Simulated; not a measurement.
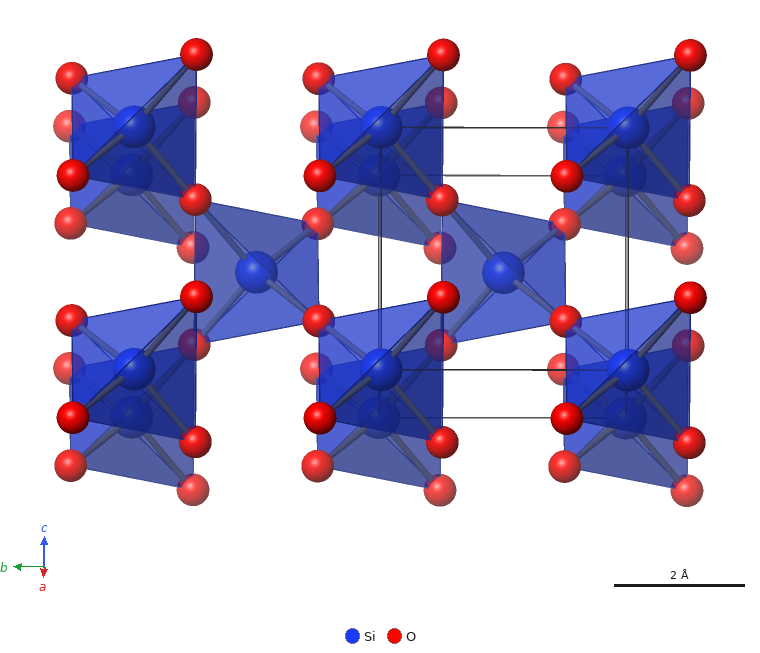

Figure 1. The starting structure (polyhedral view of the cell of the calculation, repeated 1 × 2 × 1, seen at an oblique angle; polyhedra are completed across the faces of the cell). An atom can appear more than once, as a periodic image.

**Run report: SiO2, geometry relaxation (part 1 of 3)**

The run: geometry relaxation of SiO2 (Pn-3m, 6 atoms in the cell). Method and program: DFT, PBE, plane waves, PAW, no spin polarisation (unnamed code).

The structure was made by swapping elements on the sites of another compound; it need not be a known phase.

**Output**
```
Warning: basis.ecutwfc = 300 eV is below the records' recommended 1380 eV, and the density's cutoff is lower with it unless basis.ecutrho_ratio is high enough to keep the records' density cutoff: compare with a run at a higher cutoff
Warning: basis.ecutrho_ratio = 4 (ecutrho = 1200 eV) is below the records' recommended 5520 eV
Warning: [file] the checks of this Si dataset prove no rule for summing its radial tables, as where they were carried onto another mesh than they were made on, and Gregory's rule is taken, under which a leading mesh point left out moves its sums only by what lay on the interval it spanned. That does not make them correct, and they differ from Quantum ESPRESSO's on this file; a re-export a fraction of a mesh step off can move them. hamiltonian.pseudopotentials.radial_quadrature: simpson_from_first_knot sums it by `pw.x`'s rule; on a PAW file no value gives `pw.x`'s numbers. What more to know: hamiltonian.pseudopotentials.radial_quadrature, in the input reference
Warning: [file] the checks of this O dataset prove no rule for summing its radial tables, as where they were carried onto another mesh than they were made on, and Gregory's rule is taken, under which a leading mesh point left out moves its sums only by what lay on the interval it spanned. That does not make them correct, and they differ from Quantum ESPRESSO's on this file; a re-export a fraction of a mesh step off can move them. hamiltonian.pseudopotentials.radial_quadrature: simpson_from_first_knot sums it by `pw.x`'s rule; on a PAW file no value gives `pw.x`'s numbers. What more to know: hamiltonian.pseudopotentials.radial_quadrature, in the input reference
The last accepted step is kept in [file] (removed where the run ends without a failure and the disk answers)
Engine: dft, aarch64-unknown-linux-gnu
Pseudopotentials: kind: paw
Pseudopotential: Si, paw, valence charge 4, recommended cutoff 390 eV (normal), Si.paw
Pseudopotential: O, paw, valence charge 6, recommended cutoff 1380 eV (normal), O.paw
Functional definition: PBE
  parameter kappa = 0.804
  parameter beta = 0.06672455060314922
  exchange = pbe_x(kappa = kappa, mu = beta*pi^2/3)
  correlation = pbe_c(beta = beta)
Crystal: 6 atoms, lattice volume = 55.215 Å³
Basis set: ecut = 300 eV, 619 PW (Γ), exchange–correlation on 48×48×48 points (8 copies of the dense FFT grid, shifted against one another)
Bands: 22, of which v1, the nominal top of the filled ones, is band 16 counted from 1 (15 counted from 0)
Symmetry: 48 space group operations
Space group: Pn-3m (ITA 224), of the structure as read, at distance tolerance 3.8e-5 Å
k-points: 20 of 216
Non-local potential: Si, projectors of the file, l = 0: 2, l = 1: 2
Non-local potential: O, projectors of the file, l = 0: 2, l = 1: 2
PAW form: soft (Blöchl's): semilocal exchange-correlation on the pseudo side does not see the compensation charge
PAW one-centre angular grid: Si, 110 points (default); XC on 97 of its mesh's 825 points in the sphere
PAW one-centre angular grid: O, 110 points (default); XC on 64 Gauss nodes
Initial density: superposition of atomic densities (chi_scale 0.1, normalization cell, long waves kept (reshape's long-wave potential 0.00 eV rms))
Initial wavefunctions: pseudopotential atomic-orbital guess
Functional: x = pbe(κ = 0.804, μ = 0.2195149727645171), c = pbe(β = 0.06672455060314922)
SCF iter   1: F=—  HF=-3538.819128 eV  |F-HF|=—  |Δ(HF+E_count)|=         —  Δρ=1.27e-1  dr2=7.54e0  ethr=3.10e-3  ⟨swp⟩=10.9  Hψ=3350  notcnv=0
preconditioner: auto → Resta (q_TF=auto, 2.491 Å⁻¹)  ε∞=3.6  [insulator: Δε(μ)=5.348 eV  Ē_g=17.601 eV  σ=0.020 eV  W_gap=1.00  n_scr=18 (ndim 8)  ℏωp=28.3 eV  f_vac=0.003  D(μ)=0.00/eV (n_scr^D=0)  ε∞_Penn≈3.6]
SCF iter   2: F=—  HF=-3536.890923 eV  |F-HF|=—  |Δ(HF+E_count)|=    1.93e0  Δρ=5.95e-2  dr2=8.05e-1  ethr=3.10e-3  ⟨swp⟩=2.6  Hψ=1026  notcnv=0  defer=38
SCF iter   3: F=—  HF=-3536.773414 eV  |F-HF|=—  |Δ(HF+E_count)|=   1.18e-1  Δρ=2.28e-2  dr2=1.34e-1  ethr=2.52e-3  ⟨swp⟩=1.2  Hψ=412  notcnv=0  defer=38
SCF iter   4: F=—  HF=-3536.767326 eV  |F-HF|=—  |Δ(HF+E_count)|=   6.09e-3  Δρ=1.92e-3  dr2=1.01e-3  ethr=4.18e-4  ⟨swp⟩=2.5  Hψ=604  notcnv=0  defer=38
SCF iter   5: F=—  HF=-3536.769309 eV  |F-HF|=—  |Δ(HF+E_count)|=   1.98e-3  Δρ=2.36e-4  dr2=2.42e-5  ethr=3.15e-6  ⟨swp⟩=2.4  Hψ=821  notcnv=0  defer=38
SCF iter   6: F=—  HF=-3536.774114 eV  |F-HF|=—  |Δ(HF+E_count)|=   4.81e-3  Δρ=5.66e-5  dr2=8.67e-7  ethr=7.56e-8  ⟨swp⟩=2.4  Hψ=760  notcnv=0  defer=38
SCF iter   7: F=-3536.774115 eV  HF=-3536.774115 eV  |F-HF|=5.70e-9  |Δ(HF+E_count)|=   8.84e-7  Δρ=4.53e-6  dr2=5.12e-9  ethr=3.13e-10  ⟨swp⟩=14.2  Hψ=3141  notcnv=0
SCF 1 converged in 7 iterations: F = -3536.774115 eV  dr2 = 5.12e-9
  greatest PAW one-centre occupation: 0.717 electrons in one spin orbital (limit 2), on the O atom at site 4 (counted from 0), in its partial waves of l = 0
relax step   1: F+E_penalty+E_count = -3536.77411514 eV  Δ(F+E_penalty+E_count) = +0.000e0 eV  max|allowed force component| = 2.367e-29 eV/Å  Δτ_max = 0.0000 Å  P = -6.742 GPa  Ω = 55.215 Å³  (7 SCF iters, dr2 threshold 1.00e-7 eV, accepted)
Crystal: 6 atoms, lattice volume = 54.541 Å³
Initial density: handed on by an earlier stage of this run
Initial wavefunctions: those handed on with the density
iter 1 solved again at ethr=2.67e-5 eV; its pass at ethr=3.10e-3 eV (dr2=8.53e-3 eV) is discarded
SCF iter   1: F=—  HF=-3537.196341 eV  |F-HF|=—  |Δ(HF+E_count)|=         —  Δρ=4.72e-3  dr2=7.92e-3  ethr=2.67e-5  ⟨swp⟩=1.7  Hψ=2275  notcnv=0
preconditioner: auto → Resta (q_TF=auto, 2.496 Å⁻¹)  ε∞=3.9  [insulator: Δε(μ)=4.408 eV  Ē_g=16.826 eV  σ=0.020 eV  W_gap=1.00  n_scr=18 (ndim 8)  ℏωp=28.4 eV  f_vac=0.003  D(μ)=0.00/eV (n_scr^D=0)  ε∞_Penn≈3.9]
SCF iter   2: F=—  HF=-3537.193798 eV  |F-HF|=—  |Δ(HF+E_count)|=   2.54e-3  Δρ=1.12e-3  dr2=4.20e-4  ethr=2.47e-5  ⟨swp⟩=2.1  Hψ=781  notcnv=0
SCF iter   3: F=—  HF=-3537.198462 eV  |F-HF|=—  |Δ(HF+E_count)|=   4.66e-3  Δρ=5.36e-4  dr2=1.08e-4  ethr=1.31e-6  ⟨swp⟩=2.2  Hψ=757  notcnv=0
SCF iter   4: F=—  HF=-3537.198463 eV  |F-HF|=—  |Δ(HF+E_count)|=   9.65e-7  Δρ=7.37e-5  dr2=2.29e-6  ethr=3.37e-7  ⟨swp⟩=2.9  Hψ=815  notcnv=0
SCF iter   5: F=-3537.198464 eV  HF=-3537.198464 eV  |F-HF|=6.24e-9  |Δ(HF+E_count)|=   8.58e-7  Δρ=1.34e-5  dr2=6.28e-8  ethr=1.87e-9  ⟨swp⟩=8.6  Hψ=2501  notcnv=0
SCF 2 converged in 5 iterations: F = -3537.198464 eV  dr2 = 6.28e-8
  greatest PAW one-centre occupation: 0.717 electrons in one spin orbital (limit 2), on the O atom at site 5 (counted from 0), in its partial waves of l = 0
relax step   2: F+E_penalty+E_count = -3537.19846386 eV  Δ(F+E_penalty+E_count) = -4.243e-1 eV  max|allowed force component| = 7.556e-17 eV/Å  Δτ_max = 0.0000 Å  P = +0.113 GPa  Ω = 54.541 Å³  energy of the carried Pulay correction = +4.103e-1 eV  (5 SCF iters, dr2 threshold 6.00e-7 eV, accepted)
Crystal: 6 atoms, lattice volume = 54.552 Å³
iter 1 solved again at ethr=7.61e-9 eV; its pass at ethr=3.10e-3 eV (dr2=2.43e-6 eV) is discarded
SCF iter   1: F=—  HF=-3537.187043 eV  |F-HF|=—  |Δ(HF+E_count)|=         —  Δρ=8.28e-5  dr2=2.18e-6  ethr=7.61e-9  ⟨swp⟩=1.6  Hψ=2164  notcnv=0
preconditioner: auto → Resta (q_TF=auto, 2.496 Å⁻¹)  ε∞=3.9  [insulator: Δε(μ)=4.389 eV  Ē_g=16.806 eV  σ=0.020 eV  W_gap=1.00  n_scr=18 (ndim 8)  ℏωp=28.4 eV  f_vac=0.003  D(μ)=0.00/eV (n_scr^D=0)  ε∞_Penn≈3.9]
SCF iter   2: F=—  HF=-3537.191761 eV  |F-HF|=—  |Δ(HF+E_count)|=   4.72e-3  Δρ=2.37e-5  dr2=1.60e-7  ethr=6.81e-9  ⟨swp⟩=2.0  Hψ=760  notcnv=0
SCF iter   3: F=-3537.191761 eV  HF=-3537.191761 eV  |F-HF|=2.40e-9  |Δ(HF+E_count)|=   2.21e-8  Δρ=1.02e-5  dr2=2.74e-8  ethr=9.93e-11  ⟨swp⟩=7.2  Hψ=2365  notcnv=0
SCF 3 converged in 3 iterations: F = -3537.191761 eV  dr2 = 2.74e-8
  greatest PAW one-centre occupation: 0.717 electrons in one spin orbital (limit 2), on the O atom at site 3 (counted from 0), in its partial waves of l = 0
relax step   3: F+E_penalty+E_count = -3537.19176116 eV  Δ(F+E_penalty+E_count) = +6.703e-3 eV  max|allowed force component| = 8.250e-17 eV/Å  Δτ_max = 0.0000 Å  P = -0.002 GPa  Ω = 54.552 Å³  energy of the carried Pulay correction = +4.036e-1 eV  (3 SCF iters, dr2 threshold 3.18e-8 eV, accepted)
Initial wavefunctions: pseudopotential atomic-orbital guess (no wavefunctions were taken with the density)
iter 1 solved again at ethr=5.10e-6 eV; its pass at ethr=3.10e-3 eV (dr2=1.63e-3 eV) is discarded
SCF iter   1: F=—  HF=-3536.730478 eV  |F-HF|=—  |Δ(HF+E_count)|=         —  Δρ=3.03e-3  dr2=1.84e-3  ethr=5.10e-6  ⟨swp⟩=3.1  Hψ=4866  notcnv=0
preconditioner: auto → Resta (q_TF=auto, 2.496 Å⁻¹)  ε∞=3.9  [insulator: Δε(μ)=4.239 eV  Ē_g=16.801 eV  σ=0.020 eV  W_gap=1.00  n_scr=18 (ndim 8)  ℏωp=28.4 eV  f_vac=0.003  D(μ)=0.00/eV (n_scr^D=0)  ε∞_Penn≈3.9]
SCF iter   2: F=—  HF=-3536.729984 eV  |F-HF|=—  |Δ(HF+E_count)|=   4.94e-4  Δρ=8.65e-4  dr2=7.40e-5  ethr=5.10e-6  ⟨swp⟩=2.0  Hψ=737  notcnv=0
SCF iter   3: F=—  HF=-3536.734790 eV  |F-HF|=—  |Δ(HF+E_count)|=   4.81e-3  Δρ=3.97e-4  dr2=1.83e-5  ethr=2.31e-7  ⟨swp⟩=2.4  Hψ=768  notcnv=0
SCF iter   4: F=—  HF=-3536.734810 eV  |F-HF|=—  |Δ(HF+E_count)|=   2.02e-5  Δρ=1.43e-5  dr2=3.14e-8  ethr=5.72e-8  ⟨swp⟩=2.2  Hψ=689  notcnv=0
SCF iter   5: F=—  HF=-3536.734810 eV  |F-HF|=—  |Δ(HF+E_count)|=   5.74e-7  Δρ=4.70e-6  dr2=4.79e-9  ethr=9.82e-11  ⟨swp⟩=3.0  Hψ=869  notcnv=0
SCF iter   6: F=—  HF=-3536.734810 eV  |F-HF|=—  |Δ(HF+E_count)|=   8.75e-9  Δρ=6.46e-7  dr2=1.59e-10  ethr=1.50e-11  ⟨swp⟩=2.0  Hψ=756  notcnv=0
SCF iter   7: F=-3536.734810 eV  HF=-3536.734810 eV  |F-HF|=1.82e-12  |Δ(HF+E_count)|=  1.78e-10  Δρ=1.83e-7  dr2=1.40e-11  ethr=1.00e-12  ⟨swp⟩=6.5  Hψ=2065  notcnv=0
SCF 4 converged in 7 iterations: F = -3536.734810 eV  dr2 = 1.40e-11
relax step   4: F+E_penalty+E_count = -3536.73480964 eV  Δ(F+E_penalty+E_count) = +4.570e-1 eV  max|allowed force component| = 7.787e-17 eV/Å  Δτ_max = 0.0000 Å  P = -3.600 GPa  Ω = 54.552 Å³  stress off target by 3.60e0 GPa  SCF on the basis re-selected at this cell (its energy is not comparable with the rows above)  (7 SCF iters)
basis re-selected at this cell: Δ(F+E_penalty+E_count) = +4.570e-1 eV, ΔP = -3.598 GPa vs the last step (what re-selecting the basis moved, of the pressure what is left beyond the Pulay correction that the steps carried, after the strain that the cell walked since its last selection, with what the two solves' SCF thresholds leave and, on support functions, any second-order correction that the steps lacked; it is no measure of the basis error at this ecutwfc). This SCF's stress stands 3.60e0 GPa from its target on what of the cell is left free (relax.cell.stress_tol is 5.00e-2 GPa) and its largest allowed force component is 7.79e-17 eV/Å (relax.f_tol is 1.00e-2 eV/Å): not within both, so this SCF does not close the relaxation
Crystal: 6 atoms, lattice volume = 54.209 Å³
iter 1 solved again at ethr=7.20e-6 eV; its pass at ethr=3.10e-3 eV (dr2=2.31e-3 eV) is discarded
SCF iter   1: F=—  HF=-3536.946280 eV  |F-HF|=—  |Δ(HF+E_count)|=         —  Δρ=2.46e-3  dr2=2.14e-3  ethr=7.20e-6  ⟨swp⟩=1.9  Hψ=2179  notcnv=0
preconditioner: auto → Resta (q_TF=auto, 2.499 Å⁻¹)  ε∞=3.9  [insulator: Δε(μ)=4.356 eV  Ē_g=16.895 eV  σ=0.020 eV  W_gap=1.00  n_scr=18 (ndim 8)  ℏωp=28.5 eV  f_vac=0.003  D(μ)=0.00/eV (n_scr^D=0)  ε∞_Penn≈3.9]
SCF iter   2: F=—  HF=-3536.945592 eV  |F-HF|=—  |Δ(HF+E_count)|=   6.88e-4  Δρ=5.84e-4  dr2=1.15e-4  ethr=6.69e-6  ⟨swp⟩=2.1  Hψ=714  notcnv=0
SCF iter   3: F=—  HF=-3536.950289 eV  |F-HF|=—  |Δ(HF+E_count)|=   4.70e-3  Δρ=2.75e-4  dr2=2.83e-5  ethr=3.59e-7  ⟨swp⟩=2.5  Hψ=772  notcnv=0
SCF iter   4: F=—  HF=-3536.950289 eV  |F-HF|=—  |Δ(HF+E_count)|=   3.97e-7  Δρ=3.88e-5  dr2=6.80e-7  ethr=8.84e-8  ⟨swp⟩=2.9  Hψ=823  notcnv=0
SCF iter   5: F=-3536.950289 eV  HF=-3536.950289 eV  |F-HF|=2.28e-9  |Δ(HF+E_count)|=   2.46e-7  Δρ=6.81e-6  dr2=1.35e-8  ethr=1.87e-9  ⟨swp⟩=7.1  Hψ=2309  notcnv=0
SCF 5 converged in 5 iterations: F = -3536.950289 eV  dr2 = 1.35e-8
relax step   5: F+E_penalty+E_count = -3536.95028936 eV  Δ(F+E_penalty+E_count) = -2.155e-1 eV  max|allowed force component| = 1.203e-16 eV/Å  Δτ_max = 0.0000 Å  P = -0.942 GPa  Ω = 54.209 Å³  energy of the carried Pulay correction = +2.106e-1 eV  (5 SCF iters, dr2 threshold 6.00e-7 eV, accepted)
Crystal: 6 atoms, lattice volume = 54.088 Å³
iter 1 solved again at ethr=9.03e-7 eV; its pass at ethr=3.10e-3 eV (dr2=2.89e-4 eV) is discarded
SCF iter   1: F=—  HF=-3537.019888 eV  |F-HF|=—  |Δ(HF+E_count)|=         —  Δρ=8.69e-4  dr2=2.69e-4  ethr=9.03e-7  ⟨swp⟩=1.5  Hψ=2157  notcnv=0
preconditioner: auto → Resta (q_TF=auto, 2.500 Å⁻¹)  ε∞=3.9  [insulator: Δε(μ)=4.384 eV  Ē_g=16.916 eV  σ=0.020 eV  W_gap=1.00  n_scr=18 (ndim 8)  ℏωp=28.6 eV  f_vac=0.003  D(μ)=0.00/eV (n_scr^D=0)  ε∞_Penn≈3.9]
SCF iter   2: F=—  HF=-3537.024492 eV  |F-HF|=—  |Δ(HF+E_count)|=   4.60e-3  Δρ=2.03e-4  dr2=1.38e-5  ethr=8.40e-7  ⟨swp⟩=2.1  Hψ=671  notcnv=0
SCF iter   3: F=—  HF=-3537.024490 eV  |F-HF|=—  |Δ(HF+E_count)|=   1.61e-6  Δρ=9.81e-5  dr2=3.69e-6  ethr=4.32e-8  ⟨swp⟩=2.0  Hψ=754  notcnv=0
SCF iter   4: F=-3537.024490 eV  HF=-3537.024490 eV  |F-HF|=8.00e-9  |Δ(HF+E_count)|=   8.11e-8  Δρ=1.34e-5  dr2=6.39e-8  ethr=1.87e-9  ⟨swp⟩=5.3  Hψ=2407  notcnv=0
SCF 6 converged in 4 iterations: F = -3537.024490 eV  dr2 = 6.39e-8
relax step   6: F+E_penalty+E_count = -3537.02449026 eV  Δ(F+E_penalty+E_count) = -7.420e-2 eV  max|allowed force component| = 7.401e-17 eV/Å  Δτ_max = 0.0000 Å  P = +0.004 GPa  Ω = 54.088 Å³  energy of the carried Pulay correction = +2.845e-1 eV  (4 SCF iters, dr2 threshold 6.00e-7 eV, accepted)
iter 1 solved again at ethr=9.92e-7 eV; its pass at ethr=3.10e-3 eV (dr2=3.18e-4 eV) is discarded
```

Cost: the unnamed-code run behind this (6 atoms in its input) needed 15 s (wall time) on one thread of Arm Neoverse V1, with a peak memory of 0.25 GiB. Command: `dft run input.yaml --threads 1 --pin off --max-ram 2560MiB --backend cpu --events-out ev --progress --plain --runs-dir out`. The host was shared, so the time is rough. The unnamed code was a development build.
